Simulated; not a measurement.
# Short-range order in 46B₂O₃–32SiO₂–11MgO–11CaO (mol %) glass

A 46B₂O₃–32SiO₂–11MgO–11CaO (mol %) glass at 2.52 g/cm³. 137 atoms were held at 3000 K as a melt, then quenched to 300 K at 100 K/ps, with Guillot and Sator's pair potential (2007) with the boron terms of Wang and co-workers (2018); the structure is a snapshot at 300 K. g(r) compares the number of pairs at each distance with that of a uniform spread of atoms; distances are smeared by 0.05 Å. Other pairs aren't drawn.

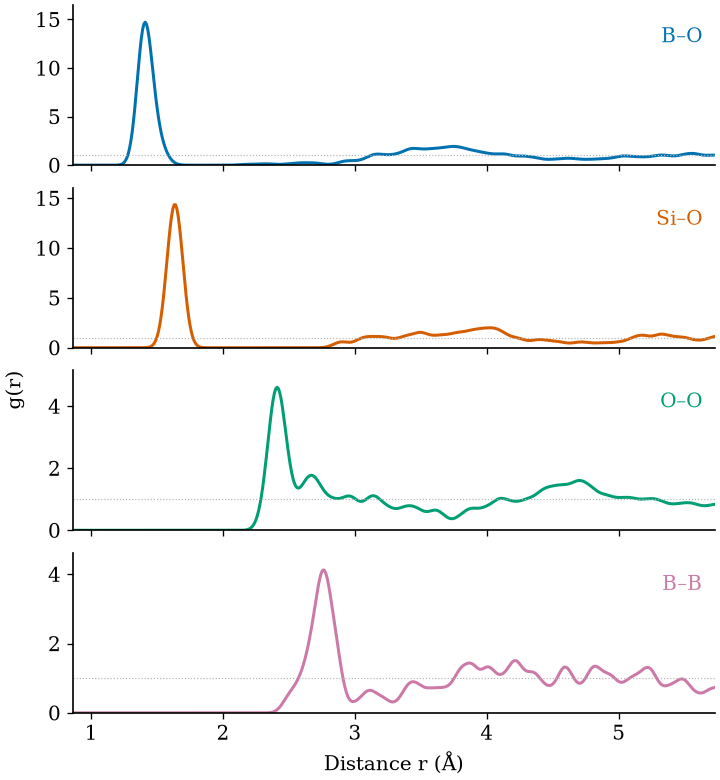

The B–O bonds average 1.43 Å, with a spread of 0.05 Å, and no B–O pair lies between 1.58 and 2.17 Å, so neighbours can be counted without a choice of cutoff: 3.29 for each B atom on average. The Si–O bonds average 1.64 Å, with a spread of 0.03 Å, and no Si–O pair lies between 1.72 and 2.85 Å, so neighbours can be counted without a choice of cutoff: every Si atom has four. The curves end at 5.7 Å, half the width of the periodic box.

Unless a measurement is named, the values are calculated.

The run (SCF, PBE, Ca4Mg4Si12B34O83, 137 atoms, k-mesh 1×1×1, cutoff 420 eV) took 17 s on 4 threads of Intel Xeon Platinum 8488C (Sapphire Rapids), shared host.
